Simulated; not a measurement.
Single-point calculation of AgCl

- system: AgCl (Pm-3m, 2 atoms in the cell)
- method: DFT, HSE06, plane waves, PAW, no spin polarisation (unnamed code)

The structure was built on a prototype by a generator. The geometry comes from this level: r2SCAN.

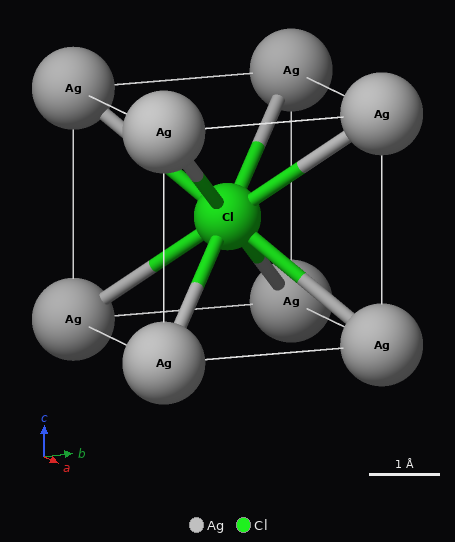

Fig. 1: The structure (ball-and-stick view of the cell of the calculation, seen slightly off an axis).

### Results in brief

```tsv
quantity	value
outcome	converged
space group (tolerance 0.01 Å)	Pm-3m (221)
electrons treated	26
free energy	−8674.7487 eV
Fermi energy	8.033 eV
gap on the k-point mesh	2.02 eV
pressure	1.49 GPa
largest force (length of the vector)	under 0.001 eV/Å
hardware	4 threads of Arm Neoverse N1, 90 GiB of memory available, shared host
wall time	16 s (CPU time 52 s)
peak memory	0.61 GiB
```

### Remarks

Warnings of the run: the exchange loop's threshold is looser than advised for the stress; the SCF threshold is looser than advised for the printed stress.

### Input
```yaml
crystal:
  lattice:
    - [3.3955880419, 0.0, 0.0]
    - [0.0, 3.3955880419, 0.0]
    - [0.0, 0.0, 3.3955880419]
  atoms:
    - { symbol: Ag, position: [0.0, 0.0, 0.0] }
    - { symbol: Cl, position: [0.5, 0.5, 0.5] }
kpoints:
  mp_grid: { grid: [4, 4, 4] }
  band_path:
    path:
      - [0.0, 0.0, 0.0]
      - [0.0, 0.5, 0.0]
      - [0.5, 0.5, 0.0]
      - [0.5, 0.5, 0.5]
      - [0.0, 0.0, 0.5]
    npoints: 1
hamiltonian:
  xc: hse06
scf:
  occupations: { method: fixed }
  n_extra_bands: 4
output:
  forces: true
  stress: true
  eigenvalues: true
  write_density: true
  write_potential: true
  elf: true
  volumetric_format: npy
```

Launch command:
```bash
dft run input.yaml --threads 4 --pin off --max-ram 3686MiB --backend cpu --events-out ev --progress --plain --runs-dir out
```

### The program's output
```
Warning: output.stress: scf.convergence.dr2_threshold = 1e-7 eV (the SCF's general default) is looser than the 2e-10 eV advised for a printed stress (1e-10 eV for each atom of the cell: 2). What an SCF threshold leaves in a stress goes as its square root, and in the free energy as the threshold itself, and one threshold admits the most on a small cell: of the crystals measured, under no hybrid functional and no lock of the moments, on runs that ended without the residual-converged pass, on stresses that held no estimate of that error, the worst erred by over 100 MPa in a component at 1e-7 eV an atom and by under 5 at 1e-10. Set scf.convergence.dr2_threshold to 2e-10 eV or tighter. The threshold is an SCF's pass mark: one that does not reach it within its budget of iterations ends unconverged, or closes short of it on a stop that the run arms, and scf.convergence.dr2_threshold's page says what that costs each kind of run
Warning: output.stress: scf.exx.energy_threshold = 1e-6 eV is looser than the 2e-8 eV advised for a stress under a hybrid functional (1e-8 eV for each atom of the cell: 2). Every SCF of the exchange loop can meet its threshold on dr2 while the loop round them stops early: no threshold on dr2 bounds what that leaves in the stress. Set scf.exx.energy_threshold to 2e-8 eV or tighter. The threshold is the loop's pass mark: a loop that does not reach it within its budget of cycles ends unconverged, and scf.exx.energy_threshold's page has the law
scf.n_extra_bands = 4 over 13 filled bands (N_el = 26.0): the run solves 17 bands
Engine: dft, aarch64-unknown-linux-gnu
Pseudopotentials: kind: paw
Pseudopotential: Ag, paw, valence charge 19, recommended cutoff 420 eV (normal), Ag.paw
Pseudopotential: Cl, paw, valence charge 7, recommended cutoff 420 eV (normal), Cl.paw
Functional definition: HSE06
  parameter a = 0.25
  parameter omega = 0.11/bohr
  exchange = pbe_x - a*pbe_x_sr(omega) + a*exact_x_sr(omega)
  correlation = pbe_c
davidson cushion auto → on  (no smearing: the cushion is to keep the highest requested band from converging to the state above it; pin scf.eigensolver.cushion to override)
Crystal: 2 atoms, lattice volume = 39.151 Å³
Basis set: ecut = 420 eV, 751 PW (Γ), exchange–correlation on 48×48×48 points (8 copies of the dense FFT grid, shifted against one another)
Bands: 17, of which v1, the nominal top of the filled ones, is band 13 counted from 1 (12 counted from 0)
Symmetry: 48 space group operations
Space group: Pm-3m (ITA 221), of the structure as read, at distance tolerance 3.4e-5 Å
k-points: 10 of 64
Non-local potential: Ag, projectors of the file, l = 0: 3, l = 1: 2, l = 2: 2, l = 3: 1
Non-local potential: Cl, projectors of the file, l = 0: 2, l = 1: 2, l = 2: 2
PAW form: soft (Blöchl's): semilocal exchange-correlation on the pseudo side does not see the compensation charge
PAW frozen core: Ag, regenerated for the run's functional, and the local potential with it (the file was generated under x = pbe(κ = 0.804, μ = 0.2195149727645171), c = pbe(β = 0.06672455060314922))
PAW frozen core: Cl, regenerated for the run's functional, and the local potential with it (the file was generated under x = pbe(κ = 0.804, μ = 0.2195149727645171), c = pbe(β = 0.06672455060314922))
PAW one-centre angular grid: Ag, 590 points (default); XC on 96 Gauss nodes
PAW one-centre angular grid: Cl, 110 points (default); XC on 64 Gauss nodes
Initial density: superposition of atomic densities (neutral atoms: chi_scale 0, normalization atom), corrected by the library's trained network
Initial wavefunctions: pseudopotential atomic-orbital guess
Functional: x = pbe(κ = 0.804, μ = 0.2195149727645171), c = pbe(β = 0.06672455060314922), warm-up for x = pbe(κ = 0.804, μ = 0.2195149727645171) + 0.25 (exact − pbe) at short range (hse, ω = 0.20786987370883472 Å⁻¹), c = pbe(β = 0.06672455060314922); HSE06 as pw.x's `hse` composes it (authors' and Libxc's form: `xc: wpbeh`)
SCF iter   1: F=—  HF=-8670.584274 eV  |F-HF|=—  |Δ(HF+E_count)|=         —  Δρ=1.74e-3  dr2=3.90e-4  ethr=1.77e-3  ⟨swp⟩=7.7  Hψ=747  notcnv=0
preconditioner: auto → none  [insulator: Δε(μ)=0.578 eV  Ē_g=11.250 eV  n_scr=6 (ndim 8)  ℏωp=25.2 eV  f_vac=0.000]
SCF iter   2: F=—  HF=-8670.584318 eV  |F-HF|=—  |Δ(HF+E_count)|=   4.34e-5  Δρ=8.23e-4  dr2=8.89e-5  ethr=1.50e-6  ⟨swp⟩=4.6  Hψ=569  notcnv=0  defer=2
SCF iter   3: F=-8670.584294 eV  HF=-8670.584308 eV  |F-HF|=1.48e-5  |Δ(HF+E_count)|=   9.35e-6  Δρ=3.98e-4  dr2=2.29e-5  ethr=3.42e-7  ⟨swp⟩=3.0  Hψ=470  notcnv=0
SCF 1 stopped early in 3 iterations: F = -8670.584294 eV  dr2 = 2.29e-5
  greatest PAW one-centre occupation: 1.000 electrons in one spin orbital (limit 2), on the Ag atom at site 0 (counted from 0), in its partial waves of l = 0
Initial density: handed on by an earlier stage of this run
Initial wavefunctions: those handed on with the density
Functional: x = pbe(κ = 0.804, μ = 0.2195149727645171) + 0.25 (exact − pbe) at short range (hse, ω = 0.20786987370883472 Å⁻¹), c = pbe(β = 0.06672455060314922); HSE06 as pw.x's `hse` composes it (authors' and Libxc's form: `xc: wpbeh`)
Exchange kernel: α = 0.2500, screened, ω = 0.2079 Å⁻¹, Wigner–Seitz truncation, v(0) = 1011.3331 eV·Å³, q-mesh 4×4×4, nearest image of the exchange supercell L = 13.58 Å, pair-density grid 18×18×18, without the augmentation charges, whose exchange is taken in its separable form by FFT convolution over the k-point mesh (sized by the pseudopotential files, 24×24×24 at the most), smooth part of the exact exchange by density-matrix convolution
Frozen-core exchange: fock
SCF iter   1: F=—  HF=-8674.751414 eV  |F-HF|=—  |Δ(HF+E_count)|=         —  Δρ=1.01e-2  dr2=4.08e-2  ethr=8.82e-7  ⟨swp⟩=5.8  Hψ=782  notcnv=0
preconditioner: auto → none  [insulator: Δε(μ)=1.982 eV  Ē_g=13.343 eV  n_scr=6 (ndim 8)  ℏωp=25.2 eV  f_vac=0.000]
SCF iter   2: F=—  HF=-8674.741012 eV  |F-HF|=—  |Δ(HF+E_count)|=   1.04e-2  Δρ=4.05e-3  dr2=4.68e-3  ethr=8.82e-7  ⟨swp⟩=4.1  Hψ=663  notcnv=0
SCF iter   3: F=—  HF=-8674.748827 eV  |F-HF|=—  |Δ(HF+E_count)|=   7.81e-3  Δρ=2.35e-3  dr2=1.76e-3  ethr=8.82e-7  ⟨swp⟩=4.0  Hψ=625  notcnv=0
SCF iter   4: F=—  HF=-8674.748455 eV  |F-HF|=—  |Δ(HF+E_count)|=   3.72e-4  Δρ=8.82e-4  dr2=2.02e-4  ethr=8.82e-7  ⟨swp⟩=3.0  Hψ=496  notcnv=0
SCF iter   5: F=—  HF=-8674.748677 eV  |F-HF|=—  |Δ(HF+E_count)|=   2.22e-4  Δρ=3.76e-4  dr2=5.29e-5  ethr=6.80e-7  ⟨swp⟩=2.4  Hψ=390  notcnv=0
iter 6 solved again at ethr=4.91e-10 eV; its pass at ethr=1.94e-7 eV (dr2=1.28e-7 eV) is discarded
SCF iter   6: F=-8674.748662 eV  HF=-8674.748662 eV  |F-HF|=5.60e-7  |Δ(HF+E_count)|=   1.53e-5  Δρ=2.93e-5  dr2=2.55e-6  ethr=4.91e-10  ⟨swp⟩=3.3  Hψ=878  notcnv=0
SCF 2 stopped early in 6 iterations: F = -8674.748662 eV  dr2 = 2.55e-6
  greatest PAW one-centre occupation: 1.001 electrons in one spin orbital (limit 2), on the Ag atom at site 0 (counted from 0), in its partial waves of l = 1
hybrid outer 1: dexx = +1.009e-2 eV, tail = 1.87e-5 eV
Exchange kernel: α = 0.2500, screened, ω = 0.2079 Å⁻¹, Wigner–Seitz truncation, v(0) = 1011.3331 eV·Å³, q-mesh 4×4×4, nearest image of the exchange supercell L = 13.58 Å, pair-density grid 18×18×18, without the augmentation charges, whose exchange is taken in its separable form by FFT convolution over the k-point mesh (sized by the pseudopotential files, 24×24×24 at the most), smooth part of the exact exchange by density-matrix convolution
Frozen-core exchange: fock
SCF iter   1: F=—  HF=-8674.748735 eV  |F-HF|=—  |Δ(HF+E_count)|=         —  Δρ=5.33e-5  dr2=4.54e-7  ethr=3.60e-7  ⟨swp⟩=3.0  Hψ=441  notcnv=0
preconditioner: auto → none  [insulator: Δε(μ)=2.020 eV  Ē_g=13.269 eV  n_scr=6 (ndim 8)  ℏωp=25.2 eV  f_vac=0.000]
SCF iter   2: F=—  HF=-8674.748735 eV  |F-HF|=—  |Δ(HF+E_count)|=   1.04e-7  Δρ=1.88e-5  dr2=6.22e-8  ethr=1.68e-9  ⟨swp⟩=3.0  Hψ=436  notcnv=0
SCF iter   3: F=—  HF=-8674.748735 eV  |F-HF|=—  |Δ(HF+E_count)|=   7.78e-9  Δρ=2.10e-6  dr2=1.36e-8  ethr=1.75e-10  ⟨swp⟩=3.0  Hψ=439  notcnv=0
SCF iter   4: F=-8674.748735 eV  HF=-8674.748735 eV  |F-HF|=3.68e-9  |Δ(HF+E_count)|=   8.57e-8  Δρ=3.36e-6  dr2=4.84e-9  ethr=4.74e-12  ⟨swp⟩=4.1  Hψ=627  notcnv=0
SCF 3 converged in 4 iterations: F = -8674.748735 eV  dr2 = 4.84e-9
  Residual-converged pass: ⟨swp⟩=2.0  Hψ=240  notcnv=0  max |occ|·‖R‖ = 2.4e-6 eV (tolerance 2.4e-6 eV)  dr2=4.84e-9  dr2_onsite=2.52e-10  max |Δocc| = 0.0e0
```

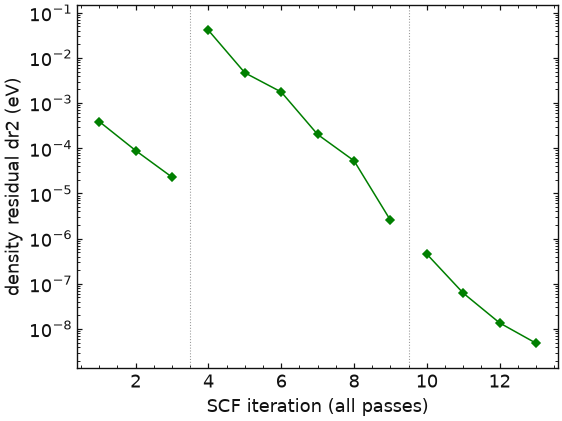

Fig. 2: Convergence of the self-consistent field: density residual dr2 against the SCF iteration. The run starts with a semilocal functional; after that each stretch between dotted lines is one SCF of the hybrid functional between two exact rebuilds of the exchange operator by the outer loop. Early passes are stopped at a loose threshold. The passes take 3, 6 and 4 iterations.

```
hybrid outer 2: dexx = +2.480e-7 eV, tail = 2.50e-8 eV, Δε = 2.04e-3 eV (about 7.80e-5 eV left of the loop's levels)
NSCF: frozen V_eff on 5 k-points
hybrid SCF converged: 2 outer / 10 inner (+3 warm-up), last move |dexx| = 2.48e-7 eV, tail = 2.50e-8 eV
Stability not checked: this state was not tested for a lower state beside it, because the functional holds exact exchange (a hybrid, or Hartree-Fock), whose exchange loop this test does not read (fock_operator; see scf.lower_state_search)
Free energy (F): -8674.748735 eV
Frozen-core exchange: fock
Harris-Foulkes:  -8674.748735 eV  (|F-HF|=3.68e-9)
Internal energy: -8674.748735 eV  (E = F + TS)
E sigma→0 (E₀):  -8674.748735 eV
Fermi energy:    8.032776 eV
--- Per-component energies (eV) ---
  E_band       = -388.201604
  E_kinetic    = 690.613421
  E_local      = -3041.052172  (includes V_loc(G=0)·N_el)
  E_nonlocal   = 114.209244
  E_hartree    = 1341.247839
  E_xc         = -231.952520
  E_vxc        = -281.025338  (∫ρ·V_xc dr)
  E_exx        = -95.601471  (= α·E_x^exact, valence–valence)
  E_paw        = -4532.639984  (= ΣΔE_a)
  E_vpaw       = -362.238058  (= ΣTr[D̂ρ^β])
  E_aug_tail   = 0.000403  (compensation charges beyond the density's cutoff)
  E_ewald      = -2918.883501
  E_core_change = -0.689996  (= ΣΔE_core)
  E_smearing   = -0.000000  (= −TS)
  E_closure    = -0.000000  (closes the sum)
  Σ components = -8674.748735   (vs F -8674.748735, Δ=0.00e0)
--- Forces (eV/Å), atoms counted from 1 ---
  atom   1  Ag    -0.00000000     0.00000000     0.00000000
  atom   2  Cl     0.00000000    -0.00000000    -0.00000000
  max |Σ_I F_I| component: 9.20e-31 eV/Å
--- Stress (GPa, compression-positive) ---
        1.486590       0.000000       0.000000
        0.000000       1.486590       0.000000
        0.000000       0.000000       1.486590
  P = ⅓ Tr σ = 1.4866 GPa (14.866 kbar)
--- Band table (eV; the first three rows and the last of 10) ---
  k-point 0: bands = ["-85.8592", "-48.0944", "-48.0944", "-48.0944", "-7.9402", "4.6367", "4.6367", "5.6202", "5.6202", "5.6202", "6.4703", "6.4703", "6.4703", "10.0529", "18.7924", "18.7924", "23.9273"]
  k-point 1: bands = ["-85.8590", "-48.1014", "-48.0940", "-48.0940", "-7.6807", "3.7751", "4.7113", "4.9315", "4.9315", "5.6468", "5.7653", "7.3906", "7.3906", "12.0119", "18.3689", "18.7503", "21.1822"]
  k-point 2: bands = ["-85.8587", "-48.1086", "-48.0936", "-48.0936", "-7.3903", "2.5396", "4.5605", "4.5605", "4.7877", "5.6738", "6.1544", "8.0328", "8.0328", "14.3730", "15.4929", "18.7002", "19.6165"]
  k-point 9: bands = ["-85.8576", "-48.1067", "-48.1067", "-48.1067", "-6.6058", "3.0344", "3.0344", "3.0344", "6.0392", "6.0392", "7.7081", "7.7081", "7.7081", "14.0745", "14.0745", "14.0745", "16.9777"]
```

### File bands.tsv
```
# k_distance	band_0	band_1	band_2	band_3	band_4	band_5	band_6	band_7	band_8	band_9	band_10	band_11	band_12	band_13	band_14	band_15	band_16
# fermi_ev = 8.032776
# lock_threshold_ev = 1e-6
# [0, 0, 0] at k_distance = 0.000000
# [0, 0.5, 0] at k_distance = 0.925198
# [0.5, 0.5, 0] at k_distance = 1.850397
# [0.5, 0.5, 0.5] at k_distance = 2.775595
# [0, 0, 0.5] at k_distance = 4.084023
# levels_relative_to = fermi_ev
# free_energy_ev = -8674.748735
# largest_residual_norms_ev = 4.771e-4 6.025e-5 7.830e-5 1.154e-4 1.625e-4 2.072e-3 2.072e-3 1.615e-3 3.310e-3 1.377e-3 9.665e-4 8.208e-4 7.414e-4 5.518e-4 1.729e-3 1.729e-3 8.339e-4
0.000000	-93.892009	-56.127152	-56.127152	-56.127152	-15.972939	-3.396030	-3.396030	-2.412571	-2.412571	-2.412571	-1.562494	-1.562494	-1.562494	2.020149	10.759643	10.759643	15.894519
0.925198	-93.891455	-56.141377	-56.126349	-56.126349	-15.423031	-5.493201	-3.472257	-3.472257	-3.245086	-2.358973	-1.878339	0.000000	0.000000	6.340250	7.460119	10.667413	11.583728
1.850397	-93.890918	-56.140275	-56.140275	-56.125372	-15.080512	-3.907658	-3.907658	-3.073983	-2.723101	-2.723101	-2.709360	-2.020263	-0.852662	4.220578	10.796413	10.796413	12.083433
2.775595	-93.890347	-56.139484	-56.139484	-56.139484	-14.638556	-4.998333	-4.998333	-4.998333	-1.993579	-1.993579	-0.324631	-0.324631	-0.324631	6.041730	6.041730	6.041730	8.944915
4.084023	-93.891455	-56.141377	-56.126349	-56.126349	-15.423031	-5.493201	-3.472257	-3.472257	-3.245086	-2.358973	-1.878339	0.000000	0.000000	6.340250	7.460119	10.667413	11.583728
```

### File v_z.tsv
```
# z_ang	v_es[eV]	v_tot[eV]
# format = dft-planar-average/11
# xc	hse06
# density_cutoff_ev	1680
# datasets	Ag=:simpson_from_first_knot:soft:fock:shift=0	Cl=:simpson_from_first_knot:soft:fock:shift=0
# lattice	3.395588042	0.000000000	0.000000000
# lattice	0.000000000	3.395588042	0.000000000
# lattice	0.000000000	0.000000000	3.395588042
# sites	2
# site	47	0.000000000	0.000000000	0.000000000
# site	17	1.697794021	1.697794021	1.697794021
0.000000	3.894483e0	-5.494957e0
0.141483	4.143283e0	-5.076551e0
0.282966	4.860775e0	-4.130446e0
0.424449	5.951538e0	-2.837624e0
0.565931	7.243407e0	-1.308166e0
0.707414	8.490426e0	1.458665e-1
0.848897	9.327645e0	1.127026e0
0.990380	9.223788e0	1.040710e0
1.131863	8.156585e0	-1.463337e-1
1.273346	6.759175e0	-1.754446e0
1.414828	5.537872e0	-3.201818e0
1.556311	4.718614e0	-4.245354e0
1.697794	4.429041e0	-4.637921e0
1.839277	4.718614e0	-4.245354e0
1.980760	5.537872e0	-3.201818e0
2.122243	6.759175e0	-1.754446e0
2.263725	8.156585e0	-1.463337e-1
2.405208	9.223788e0	1.040710e0
2.546691	9.327645e0	1.127026e0
2.688174	8.490426e0	1.458665e-1
2.829657	7.243407e0	-1.308166e0
2.971140	5.951538e0	-2.837624e0
3.112622	4.860775e0	-4.130446e0
3.254105	4.143283e0	-5.076551e0
```

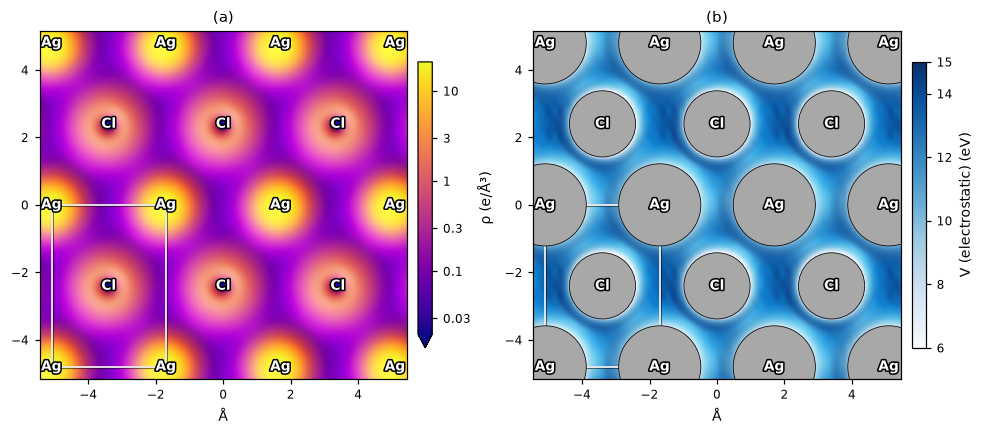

Fig. 3: (a) valence pseudo-density; (b) electrostatic potential energy of an electron on the (011) plane of the conventional cell. Grey discs, where drawn, cover atomic cores. Atoms in the plane: Ag and Cl. Ag–Cl (2.94 Å): the density is about 0.16 e/Å³ at the midpoint. Away from the nuclei the density in this plane falls to 0.06 e/Å³ at its lowest. Outside the cores the potential energy rises away from the atoms and is highest about 1.7 Å from the nearest atoms; outside the discs it spans about 7 eV, and its zero is arbitrary. Core electrons are frozen (PAW), so the fields are smoothed inside the atomic spheres.

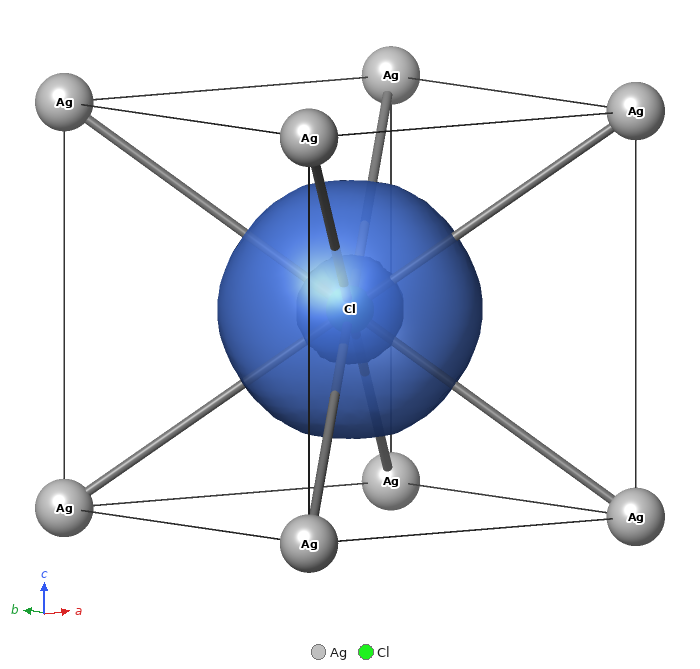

Fig. 4: Isosurface of the ELF at 0.75 (blue), seen at an oblique angle. Core shells and regions of very low density are left out. Sticks mark near contacts. The outline is the cell set on symmetry axes. Profiles from the grid: Ag–Cl (2.94 Å): the ELF peaks at about 0.85 in the valence shell of Cl, 0.8 Å from its nucleus, and drops to about 0.05 between the two atoms, which marks a largely ionic contact.
